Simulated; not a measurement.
# Relaxation around a Cu vacancy in Cu₂O

A Cu vacancy in Cu₂O, a crystal with space group Pn3̄m: charge state +1, in a supercell of 95 atoms whose total spin moment was set to 2 μB. The atoms were relaxed with PBEsol.

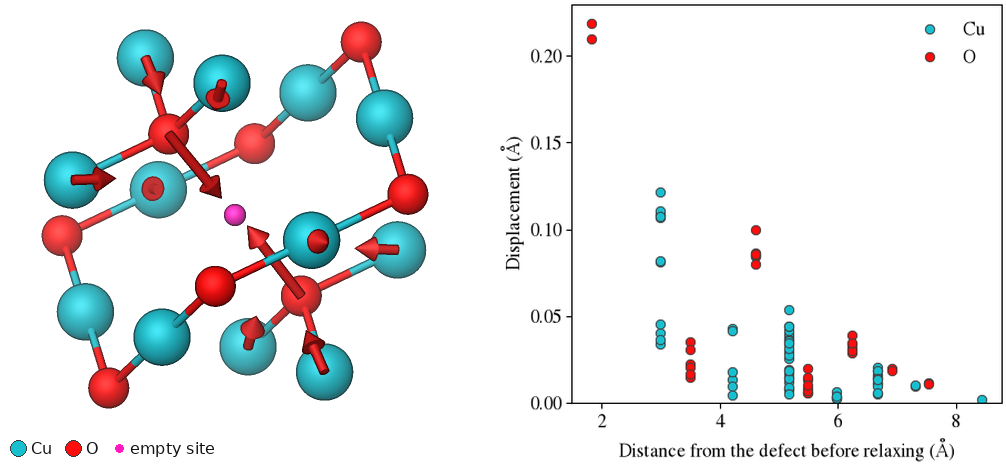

Left: the surroundings of the defect before relaxing, with arrows 7 times as long as the displacements. Right: how far each atom moves.

The nearest neighbours of the empty site are two O. Their distance from it shrinks from 1.83 to 1.61 Å on average. The largest displacement is 0.22 Å; beyond 6.0 Å, half the shortest distance between a defect and its periodic image, no atom moves by more than 0.04 Å.

Measured cost: 24 s on 1 × NVIDIA H100 80GB HBM3 with 6 threads of AMD EPYC 7R13 (Zen 3), shared host (relaxation of atoms, PBEsol, spin-polarised, Cu63O32, 95 atoms, charge +1, k-mesh 1×1×1, cutoff 420 eV).
